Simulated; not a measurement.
# SiC (model cell, started as NiAs type): phonon inputs changed

Aim: a phonon run on SiC (model cell, started as NiAs type) at the usual settings, then tests of other inputs against it.

Program: an electronic-structure code. Level of theory: DFT PBEsol, scalar-relativistic, plane waves, PAW. Results are calculated unless marked as measured.

The structure was built from a prototype and need not be the compound's stable phase.

## Step 1: Starting point

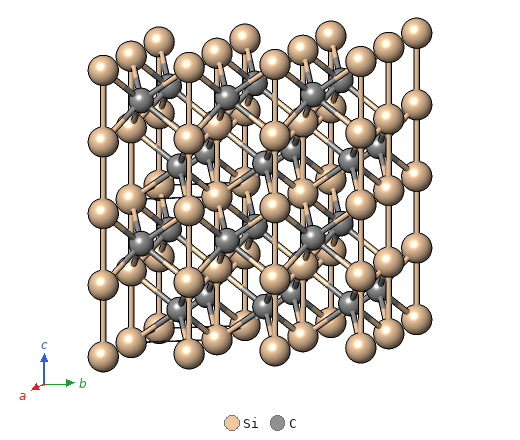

Start, viewed slightly off an axis; silicon light orange, carbon grey. 2×3×2 cells are drawn. Some periodic images of atoms are drawn too.

## Step 2: Zone-centre response

The cell comes from relaxations at this level that are not shown. The zone centre comes first: it holds the modes that light can see, as far as symmetry allows. No field response is asked, since the mesh shows no gap.

input.yaml

```yaml
crystal:
  lattice:
    - [2.8523935196, 0.0, 0.0]
    - [-1.4261967598, 2.4702452496, 0.0]
    - [0.0, 0.0, 4.7322581433]
  atoms:
    - { symbol: Si, position: [0.0, 0.0, 0.0] }
    - { symbol: Si, position: [0.0, 0.0, 0.5] }
    - { symbol: C, position: [0.3333333333, 0.6666666667, 0.25] }
    - { symbol: C, position: [0.6666666667, 0.3333333333, 0.75] }
kpoints:
  mp_grid: { grid: [15, 15, 8] }
hamiltonian:
  xc: pbesol
scf:
  occupations: { method: methfessel_paxton, width: 0.15 }
output:
  eigenvalues: true
phonons:
  method: dfpt
```

Command:

```console
dft run input.yaml --threads 4 --pin off --max-ram 7168MiB --backend cpu --events-out ev --progress --plain --runs-dir out
```

Numbers of over 12 decimals in the logs are rounded to 6 here.

Output:

```text
Engine: dft, x86_64-unknown-linux-gnu
Pseudopotentials: kind: paw
Pseudopotential: Si, paw, valence charge 4, recommended cutoff 420 eV (normal), Si.paw
Pseudopotential: C, paw, valence charge 4, recommended cutoff 420 eV (normal), C.paw
Functional definition: PBEsol
  exchange = pbesol_x
  correlation = pbesol_c
Crystal: 4 atoms, lattice volume = 33.344 Å³
Basis set: ecut = 420 eV, 651 PW (Γ), exchange–correlation on 40×40×64 points (8 copies of the dense FFT grid, shifted against one another)
Bands: 12, of which v1, the nominal top of the filled ones, is band 8 counted from 1 (7 counted from 0)
Symmetry: 24 space group operations
k-points: 488 of 1800 (irreducible under 2 space group operations, time reversal used)
Non-local potential: Si, projectors of the file, l = 0: 2, l = 1: 2, l = 2: 2
Non-local potential: C, projectors of the file, l = 0: 2, l = 1: 2, l = 2: 1
PAW form: soft (Blöchl's): semilocal exchange-correlation on the pseudo side does not see the compensation charge
PAW frozen core: Si, regenerated for the run's functional, and the local potential with it (the file was generated under x = pbe(κ = 0.804, μ = 0.219515), c = pbe(β = 0.066725))
PAW frozen core: C, regenerated for the run's functional, and the local potential with it (the file was generated under x = pbe(κ = 0.804, μ = 0.219515), c = pbe(β = 0.066725))
PAW one-centre angular grid: Si, 110 points (default); XC on 64 Gauss nodes
PAW one-centre angular grid: C, 110 points (default); XC on 64 Gauss nodes
Initial density: superposition of atomic densities (neutral atoms: chi_scale 0, normalization atom), corrected by the library's trained network
Initial wavefunctions: pseudopotential atomic-orbital guess
Functional: x = pbesol(κ = 0.804, μ = 0.123457), c = pbesol(β = 0.046)
SCF iter   1: F=—  HF=-1734.589724 eV  |F-HF|=—  |Δ(HF+E_count)|=         —  Δρ=6.93e-3  dr2=1.41e-2  ethr=1.77e-3  ⟨swp⟩=5.2  Hψ=37830  notcnv=0
preconditioner: auto → none  [metal: Δε(μ)=0.017 eV  Ē_g=12.383 eV  σ=0.150 eV  W_gap=0.10  n_scr=2 (ndim 8)  ℏωp=25.7 eV  f_vac=0.000  D(μ)=0.37/eV (n_scr^D=2)  sad-step TF]
SCF iter   2: F=—  HF=-1734.586748 eV  |F-HF|=—  |Δ(HF+E_count)|=   2.98e-3  S|Δr|=    0.00e0  Δρ=3.42e-3  dr2=3.51e-3  ethr=8.83e-5  ⟨swp⟩=1.0  Hψ=9907  notcnv=0
SCF iter   3: F=—  HF=-1734.585875 eV  |F-HF|=—  |Δ(HF+E_count)|=   8.73e-4  S|Δr|=    0.00e0  Δρ=5.75e-4  dr2=1.06e-4  ethr=2.19e-5  ⟨swp⟩=2.0  Hψ=9761  notcnv=0
SCF iter   4: F=—  HF=-1734.585858 eV  |F-HF|=—  |Δ(HF+E_count)|=   1.67e-5  S|Δr|=    0.00e0  Δρ=1.27e-4  dr2=3.32e-6  ethr=6.61e-7  ⟨swp⟩=2.1  Hψ=8904  notcnv=0
SCF iter   5: F=—  HF=-1734.585859 eV  |F-HF|=—  |Δ(HF+E_count)|=   1.22e-6  S|Δr|=    0.00e0  Δρ=1.65e-5  dr2=8.40e-8  ethr=2.07e-8  ⟨swp⟩=2.1  Hψ=9575  notcnv=0
SCF iter   6: F=—  HF=-1734.585859 eV  |F-HF|=—  |Δ(HF+E_count)|=   6.80e-8  S|Δr|=    0.00e0  Δρ=2.57e-6  dr2=8.73e-10  ethr=5.25e-10  ⟨swp⟩=2.5  Hψ=9322  notcnv=0
SCF iter   7: F=—  HF=-1734.585859 eV  |F-HF|=—  |Δ(HF+E_count)|=  8.00e-10  S|Δr|=    0.00e0  Δρ=6.84e-7  dr2=1.36e-10  ethr=5.46e-12  ⟨swp⟩=2.3  Hψ=9386  notcnv=0
SCF iter   8: F=-1734.585859 eV  HF=-1734.585859 eV  |F-HF|=4.55e-13  |Δ(HF+E_count)|=  2.61e-11  S|Δr|=    0.00e0  Δρ=2.72e-8  dr2=1.47e-13  ethr=1.00e-12  ⟨swp⟩=4.0  Hψ=27586  notcnv=0
SCF 1 converged in 8 iterations: F = -1734.585859 eV  dr2 = 1.47e-13
  greatest PAW one-centre occupation: 0.646 electrons in one spin orbital (limit 2), on the C atom at site 3 (counted from 0), in its partial waves of l = 0
DFPT response loops at Γ: preconditioner auto → Kerker (q_TF=auto, 2.414 Å⁻¹) (partly filled bands, converged f_vac=0.000); β = 1.00, the filter's whole step (`scf.mixing.beta` (0.50) is not read by the response loops under this deck's `scf.mixing.preconditioner`; to damp them name `kerker` or `kerker_dos`, under which they read `scf.mixing.beta`, and type it under 1.00, their step now; both keys bind the ground state too); Broyden in place of MSR1
SCF converged after 8 iterations
Stability not checked: this state was not tested for a lower state beside it, because cold or Methfessel-Paxton smearing, or corrected tetrahedra, fill the levels in a way that the test cannot read (fill_not_monotonic; see scf.lower_state_search)
Free energy (F): -1734.585859 eV
Harris-Foulkes:  -1734.585859 eV  (|F-HF|=4.55e-13)
Internal energy: -1734.586157 eV  (E = F + TS)
E sigma→0 (E₀):  -1734.585934 eV
Entropy (-TS):   0.000298 eV (0.074 meV/atom)
Fermi energy:    13.670947 eV
--- Per-component energies (eV) ---
  E_band       = 105.586237
  E_kinetic    = 279.121771
  E_local      = -110.782956  (includes V_loc(G=0)·N_el)
  E_nonlocal   = 99.888904
  E_hartree    = 38.905811
  E_xc         = -212.166209
  E_vxc        = -222.377312  (∫ρ·V_xc dr)
  E_paw        = -1188.063602  (= ΣΔE_a)
  E_vpaw       = -18.075820  (= ΣTr[D̂ρ^β])
  E_aug_tail   = 0.000024  (compensation charges beyond the density's cutoff)
  E_ewald      = -641.595224
  E_core_change = 0.105322  (= ΣΔE_core)
  E_smearing   = 0.000298  (= −TS)
  E_closure    = 0.000000  (closes the sum)
  Σ components = -1734.585859   (vs F -1734.585859, Δ=0.00e0)
--- Band table (eV; the first three rows and the last of 488) ---
  k-point 0: bands = [... 4 lower, 13.0019, 13.5481, 13.5481, 13.8420, 19.2050, 19.5936, 21.3125, 21.9104]
  k-point 1: bands = [... 4 lower, 13.0333, 13.2172, 13.5410, 13.5410, 19.2944, 19.6044, 21.6383, 21.6383]
  k-point 2: bands = [... 4 lower, 13.1192, 13.1192, 13.5143, 13.5143, 19.4340, 19.6281, 21.1597, 21.1597]
  k-point 487: bands = [... 4 lower, 6.7310, 9.0752, 9.9253, 11.5035, 14.8545, 19.5762, 20.2642, 22.0807]
--- Phonons (Γ-DFPT): 4 representative perturbations + reference, on 488 of 1800 k-points (Σ response iterations 12) ---
  k mesh reduced under 2 symmetry operations, with k and −k counted as one. Each operation leaves every solved perturbation unchanged. A smaller set is not used because it would not reduce the number of displacements times k-points to solve
  ASR residual: 1.160e-5 → 0.000e0 eV/Å²; symmetrization residual: 1.569e-6 eV/Å²
  ASR residual per site (eV/Å²): 6.03e-6 6.03e-6 1.16e-5 1.16e-5
  Γ frequencies (cm⁻¹): 0.00 0.00 0.00 182.42 182.42 362.94 538.80 538.80 561.37 561.37 769.14 778.44
  non-analytic LO–TO correction: not included (Born effective charges unavailable; polar crystals: no LO–TO splitting at Γ)
```

Elapsed: 16 s, on 4 threads of Intel Xeon Platinum 8488C (Sapphire Rapids), shared host; peak memory 1 GiB.

This step gave:

- volume per atom: 8.336 Å³
- gap on the k-mesh: 0 eV
- sum-rule residual before enforcement: 1.16e-5 eV/Å²
- point group: 6/mmm
- highest optical mode at the zone centre (no LO-TO term): 778.4 cm⁻¹
- lowest optical zone-centre mode: 182.4 cm⁻¹

Patterns of degenerate modes are one choice out of their space. Modes at Γ, with each element's share of the kinetic energy:

```tsv
mode	frequency (cm⁻¹)	symmetry	Si %	C %
1	0.0	acoustic	70	30
2	0.0	acoustic	70	30
3	0.0	acoustic	70	30
4	182.4	E2u	100	0
5	182.4	E2u	100	0
6	362.9	A2u	30	70
7	538.8	E1u	30	70
8	538.8	E1u	30	70
9	561.4	E2g	0	100
10	561.4	E2g	0	100
11	769.1	B1g	0	100
12	778.4	B2u	100	0
```

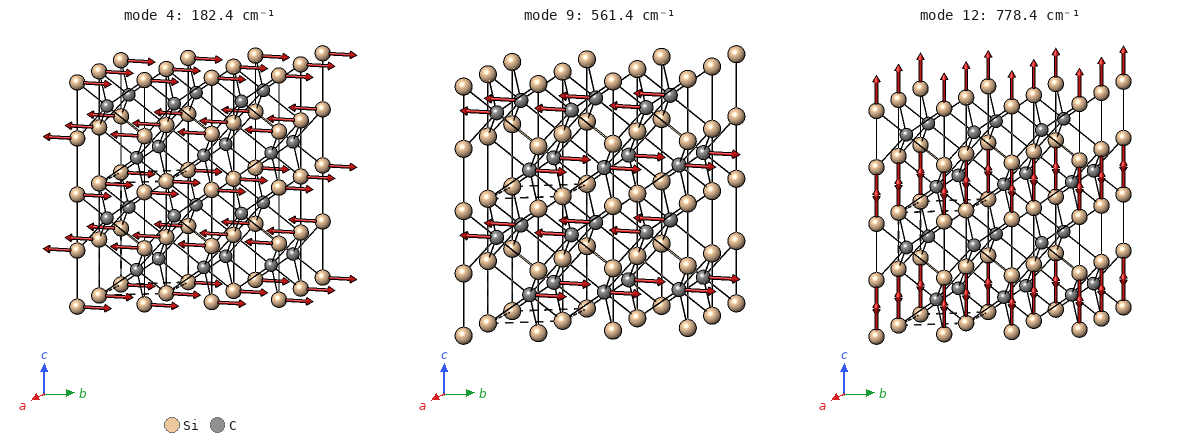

Displacement patterns of modes 4, 9 and 12 at Γ; arrows are exaggerated. 2×3×2 cells are drawn. Some periodic images of atoms are drawn too.

Before it was imposed, the acoustic sum rule was missed by 1.2e-5 eV/Å². Small misses are needed for a sound result but don't prove that mesh and cutoff are converged. The lowest optical mode is real, 182 cm⁻¹.

## Step 3: The dispersion

Stability and thermal properties need the whole zone. Linear response on a 3×3×2 q mesh gives force constants as far as a supercell of that size would.

Edit input.yaml of step 2 so:

```diff
@@ -20 +20,9 @@
   method: dfpt
+  qmesh: [3, 3, 2]
+  temperatures: { t_max: 1000, t_step: 50 }
+  qpath:
+    path:
+      - [[0.0, 0.0, 0.0], [0.5, 0.0, 0.0], [0.33333333, 0.33333333, 0.0], [0.0, 0.0, 0.0], [0.0, 0.0, 0.5], [0.5, 0.0, 0.5], [0.33333333, 0.33333333, 0.5], [0.0, 0.0, 0.5]]
+      - [[0.5, 0.0, 0.5], [0.5, 0.0, 0.0]]
+      - [[0.33333333, 0.33333333, 0.5], [0.33333333, 0.33333333, 0.0]]
+    npoints: 10
```

Output:

```text
Warning: phonons: the dynamical matrix that this run interpolates holds no multipole term above the dipole-dipole one, and a site of this crystal is no centre of inversion, so its interpolated transverse optical and acoustic branches and sound speeds can stay off near Gamma, and the density of states and the thermodynamics with them. What a run solves at a wave vector of phonons.qpoints, Gamma apart, where the deck admits one, is free of this, and under fd what a larger phonons.supercell samples
[...]
Crystal: 4 atoms, lattice volume = 33.344 Å³
Basis set: ecut = 420 eV, 651 PW (Γ), exchange–correlation on 40×40×64 points (8 copies of the dense FFT grid, shifted against one another)
Bands: 12, of which v1, the nominal top of the filled ones, is band 8 counted from 1 (7 counted from 0)
Symmetry: 24 space group operations
k-points: 135 of 1800
[...]
SCF iter   1: F=—  HF=-1734.589720 eV  |F-HF|=—  |Δ(HF+E_count)|=         —  Δρ=6.93e-3  dr2=1.41e-2  ethr=1.77e-3  ⟨swp⟩=5.2  Hψ=10444  notcnv=0
[...]
SCF iter   8: F=-1734.585859 eV  HF=-1734.585859 eV  |F-HF|=4.55e-13  |Δ(HF+E_count)|=  2.52e-11  S|Δr|=    0.00e0  Δρ=2.77e-8  dr2=1.55e-13  ethr=1.00e-12  ⟨swp⟩=4.0  Hψ=7611  notcnv=0
SCF 1 converged in 8 iterations: F = -1734.585859 eV  dr2 = 1.55e-13
[...]
iter 1 solved again at ethr=1.45e-7 eV; its pass at ethr=3.10e-3 eV (dr2=2.32e-5 eV) is discarded
SCF iter   1: F=—  HF=-1734.585859 eV  |F-HF|=—  |Δ(HF+E_count)|=         —  Δρ=2.65e-7  dr2=2.14e-11  ethr=1.45e-7  ⟨swp⟩=2.9  Hψ=15213  notcnv=0
eigensolver tolerance schedule: the retry pair's looser diagonalisation over-reported the residual by 1082213.29 of it (diagonalisation noise at an unbounded share of the residual, at the tolerance the schedule requests for it); recorded, not acted on — ethr = c·dr2/N_el stays at c = 1.0e-1
[...]
SCF iter   2: F=—  HF=-1734.585859 eV  |F-HF|=—  |Δ(HF+E_count)|=   9.90e-8  S|Δr|=    0.00e0  Δρ=2.66e-7  dr2=2.42e-11  ethr=1.00e-12  ⟨swp⟩=3.3  Hψ=3731  notcnv=0
SCF iter   3: F=-1734.585859 eV  HF=-1734.585859 eV  |F-HF|=3.87e-12  |Δ(HF+E_count)|=  5.23e-12  S|Δr|=    0.00e0  Δρ=1.24e-7  dr2=4.71e-12  ethr=1.00e-12  ⟨swp⟩=1.3  Hψ=4308  notcnv=0
SCF 2 converged in 3 iterations: F = -1734.585859 eV  dr2 = 4.71e-12
phonons: the bands overlap, so this run is a metal and interpolates without the dipole-dipole term. If the crystal is really an insulator or semiconductor, its LO-TO splitting is missing
NSCF: frozen V_eff on 135 k-points
WARN: eigensolver did not converge in 9 slots of this pass, the one above among them; of largest residual over every band (k=5): 1 band(s) unlocked (lowest unlocked band 11, counted from 0; max residual 6.22e-4 eV among the unlocked bands, 6.22e-4 eV over every band); of lowest unlocked band (k=1): band 11
[...]
DFPT response loops at q = (0, 0, 0) (fractional): preconditioner auto → Kerker (q_TF=auto, 2.414 Å⁻¹) (partly filled bands, converged f_vac=0.000); β = 1.00, the filter's whole step (`scf.mixing.beta` (0.50) is not read by the response loops under this deck's `scf.mixing.preconditioner`; to damp them name `kerker` or `kerker_dos`, under which they read `scf.mixing.beta`, and type it under 1.00, their step now; both keys bind the ground state too); Broyden in place of MSR1
[...]
SCF converged after 8 iterations
[...]
Free energy (F): -1734.585859 eV
[...]
Internal energy: -1734.586157 eV  (E = F + TS)
E sigma→0 (E₀):  -1734.585934 eV
Entropy (-TS):   0.000298 eV (0.074 meV/atom)
Fermi energy:    13.670947 eV
[...]
--- Band table (eV; the first three rows and the last of 135) ---
  k-point 0: bands = [... 4 lower, 13.0019, 13.5481, 13.5481, 13.8420, 19.2050, 19.5936, 21.3125, 21.9104]
  k-point 1: bands = [... 4 lower, 13.0333, 13.2172, 13.5410, 13.5410, 19.2944, 19.6044, 21.6383, 21.6383]
  k-point 2: bands = [... 4 lower, 13.1192, 13.1192, 13.5143, 13.5143, 19.4340, 19.6281, 21.1597, 21.1597]
  k-point 134: bands = [... 4 lower, 5.4693, 5.4693, 12.5088, 12.5088, 17.5825, 17.5825, 18.3282, 18.3282]
--- Phonons (Γ-DFPT): 4 representative perturbations + reference (Σ response iterations 12) ---
  ASR residual: 1.258e-5 → 0.000e0 eV/Å²; symmetrization residual: 1.809e-7 eV/Å²
  ASR residual per site (eV/Å²): 6.33e-6 6.33e-6 1.26e-5 1.26e-5
[...]
--- Phonons (arbitrary-q DFPT): 6 irreducible q on the 3×3×2 mesh ---
  q = [0.0000, 0.0000, 0.0000] (star 1, of the zone-centre solve; hermiticity 1.09e-8, symmetrization 2.25e-15): -0.00 -0.00 0.00 182.42 182.42 362.94 538.80 538.80 561.37 561.37 769.14 778.44
  q = [0.0000, 0.0000, -0.5000] (star 1, 4 solved perturbations in 1135 linear systems a pass and spin channel, the states on 488 of 1800 k-point pairs; hermiticity 1.94e-8, symmetrization 1.31e-10): 131.43 131.43 131.43 131.43 475.39 475.39 576.50 576.50 576.50 576.50 746.96 746.96
[...]
sum rule: each row above includes the acoustic sum rule's correction from the zone centre's row sums; it moved no ω² by more than (0.53 cm⁻¹)²
  mesh force constants: q→R imaginary residual 1.33e-16; ASR residual 1.258e-5 → 0.000e0 eV/Å²; symmetrization residual 1.421e-14 eV/Å²
  interpolated dispersion: 93 rows × 12 modes
  density of states and harmonic sums: on the 27×27×14 q-mesh, interpolated from the force constants of a 3×3×2 supercell (no non-analytic term)
  largest difference from the sums on the solved wave vectors: F 1.38e-2 eV, S 2.81e-5 and C_V 1.43e-5 eV/K
  zero-point energy: 0.366334 eV/cell   skipped modes (ω ≤ 0): 3   left out of the sums: 2.45e-5 of the cell's modes: C_V's classical limit lies that fraction below 3 k_B per atom; for a crystal, a wire or a layer, F and S can be off by more, and a phonons.interpolated_qmesh denser along its periods is the remedy for the sampling
```

Elapsed: 94 s, on 4 threads; peak memory 1.3 GiB.

Numbers from this step:

```yaml
sum_rule_residual_before_enforcement: 1.26e-5 eV/Å²
lowest_frequency_on_the_path: 0 cm⁻¹
highest_frequency_on_the_path_or_at_a_solved_wavevector: 822.6 cm⁻¹
mean_frequency: 492.5 cm⁻¹
debye_temperature_second_moment: 979 K
logarithmic_mean_frequency: 450.8 cm⁻¹
lowest_mode_on_the_q_mesh_acoustic_modes_at_gamma_apart: 131.4 cm⁻¹
zero_point_energy_per_atom: 91.58 meV
heat_capacity_at_300_k: 15.94 J/(mol atoms K)
vibrational_entropy_at_300_k: 11.15 J/(mol atoms K)
```

Frequencies (cm⁻¹) solved at each irreducible wavevector; negative means imaginary. Frequencies by wavevector, by row:

```tsv
q in reciprocal lattice units	star	mode 1	mode 2	mode 3	mode 4	mode 10	mode 11	mode 12
0 0 0	1	0	0	0	182.4	561.4	769.1	778.4
0 0 -0.5	1	131.4	131.4	131.4	131.4	576.5	747	747
0 0.3333 0	6	147.3	242.7	245.3	335.7	689.6	754.5	795.6
0 0.3333 -0.5	6	250.8	250.8	398.3	398.3	600.6	779.6	779.6
0.3333 0.3333 0	2	158.4	345.4	345.4	428.4	740.4	759.3	759.3
0.3333 0.3333 -0.5	2	350.9	350.9	437.4	437.4	677.9	781.5	781.5
```

Symmetry leaves 6 wavevectors to solve. The lowest mode among them, the acoustic zeros apart, lies at q = (0, 0, -0.5) and is real, 131 cm⁻¹.

(Part 1 of 2 ends here.)

[Logs are printed without paths, hosts, clocks, repeated set-up lines and the standing remarks that a program may print on its own settings, such as how far it seeks lower states.]

[Hosts, paths, dates, database ids (printed as entryN), source tags and the programs' standing remarks are cut or masked in the printed files.]
